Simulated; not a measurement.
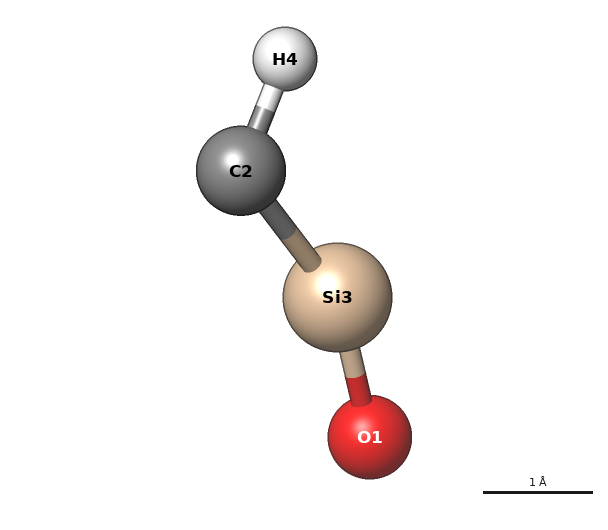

Atoms carry their numbers in the input. State: charge +1, singlet. The geometry was computed by an optimisation with PBE0-D4/def2-TZVP. No frequency run is at hand to confirm it as a minimum.

Question: How are the neighbours of atom 2 arranged?

Answer: C2 has 2 neighbours (Si3 at 1.89, H4 at 1.11 Å); the arrangement is bent.

Question: What is the geometry at Si3?

Answer: Si3 has 2 neighbours (O1 at 1.50, C2 at 1.89 Å); the arrangement is bent.

The PBE0-D4/def2-TZVP run behind this (4 atoms in its input) needed 9.5 s on 2 threads of Arm Neoverse V1. The host was shared, and the program was a development build.
